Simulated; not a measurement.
# TiCl₂F₂: one change and its effect

System: TiCl₂F₂, SMILES [F][Ti]([F])([Cl])[Cl].
Method of the first run: RKS PBE0-D4/def2-TZVPP.

The geometry comes from this level: PBE0-D4/def2-TZVP. Text and figures count atoms from 1; the logs count them from 0 in places.

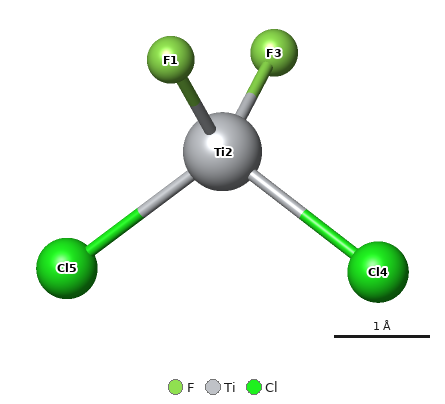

**Figure 1.** The structure as given in the input (ball-and-stick view, seen at a tilt; atoms are numbered from 1 in the order of the input). Sticks mark near contacts.

Input, the first run:
```yaml
crystal:
  periodic: [false, false, false]
  atoms:
    - {symbol: F, position_ang: [-0.136693, -0.246711, 1.769273]}
    - {symbol: Ti, position_ang: [0.055164, -0.056385, 0.057064]}
    - {symbol: F, position_ang: [1.386132, -1.030021, -0.477026]}
    - {symbol: Cl, position_ang: [-1.758201, -0.694183, -0.949849]}
    - {symbol: Cl, position_ang: [0.453588, 2.027311, -0.399452]}
basis:
  gaussian: {orbitals: def2-TZVPP}
hamiltonian: {xc: pbe0, dispersion: d4}
output: {orbitals: {seedname: orbitals}}
```

Hardware: 4 CPU threads, shared host.

Output (the first run):
```
Functional definition: PBE0
  parameter a = 0.25
  parameter kappa = 0.804
  parameter beta = 0.06672455060314922
  exchange = (1 - a)*pbe_x(kappa = kappa, mu = beta*pi^2/3) + a*exact_x
  correlation = pbe_c(beta = beta)
1474 factors; their error is unknown
mean field evaluation 1: about -53581.8212 eV, gradient 5.4e1 eV
mean field evaluation 2: about -53505.2001 eV, gradient 2.6e2 eV
mean field evaluation 4: about -53585.6862 eV, gradient 1.7e1 eV
mean field evaluation 8: about -53586.2646 eV, gradient 1.5e-1 eV
mean field evaluation 16: about -53586.4741 eV, gradient 2.1e-5 eV
mean field -53586.47406494 eV, -1969.2665996697 hartree, gradient 2.6e-5 eV, S^2 0.000000; 0 other end points of the search recorded, 0 dependent functions left out
reference -53586.47410256 eV, -1969.2666010523 hartree; 37, 37 occupied and 173, 173 virtual orbitals, 1474 factors
Total energy: -53586.60307412 eV, -1969.2713406699 hartree
```

For the second run the input was changed thus:
```diff
-  gaussian: {orbitals: def2-TZVPP}
+  gaussian: {orbitals: def2-SVP}
```

Predict how the results change.

The total energy of the second run is 429.2 kcal/mol higher, which measures the change of settings and not a stability. The HOMO goes from −9.87 to −9.77 eV. The LUMO goes from −3.58 to −3.68 eV. The basis functions go from 210 to 95.

Output (the second run):
```
Functional definition: PBE0
  parameter a = 0.25
  parameter kappa = 0.804
  parameter beta = 0.06672455060314922
  exchange = (1 - a)*pbe_x(kappa = kappa, mu = beta*pi^2/3) + a*exact_x
  correlation = pbe_c(beta = beta)
918 factors; integrals over basis functions are off by at most 1.2e-3 eV
mean field evaluation 1: about -53561.9491 eV, gradient 5.5e1 eV
mean field evaluation 2: about -53377.7488 eV, gradient 3.7e2 eV
mean field evaluation 4: about -53567.6725 eV, gradient 7.3e0 eV
mean field evaluation 8: about -53567.8630 eV, gradient 6.3e-1 eV
mean field evaluation 16: about -53567.8639 eV, gradient 1.0e-4 eV
mean field -53567.86392144 eV, -1968.5826895108 hartree, gradient 4.1e-5 eV, S^2 0.000000; 0 other end points of the search recorded, 0 dependent functions left out
reference -53567.86400146 eV, -1968.5826924515 hartree; 37, 37 occupied and 58, 58 virtual orbitals, 918 factors
Total energy: -53567.99297303 eV, -1968.5874320691 hartree
```

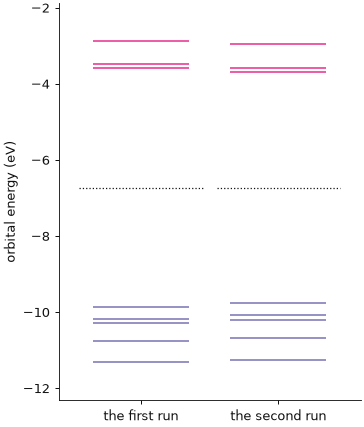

**Figure 2.** The five highest filled and three lowest empty orbital energies of the two runs; the dotted lines part filled from empty levels. The HOMO–LUMO gap is 6.29 eV in the first run and 6.09 eV in the second run.

The two runs side by side:

| quantity | the first run | the second run |
| --- | --- | --- |
| outcome | converged | converged |
| total energy (hartree) | −1969.271341 | −1968.587432 |
| HOMO (eV) | −9.87 | −9.77 |
| LUMO (eV) | −3.58 | −3.68 |
| basis functions | 210 | 95 |
| wall time (shared host) | 2.5 s | 1.6 s |

Hardware used for the timed run behind this: 4 threads of AMD EPYC 7B13. The machine was shared with other jobs. The program was a development build.
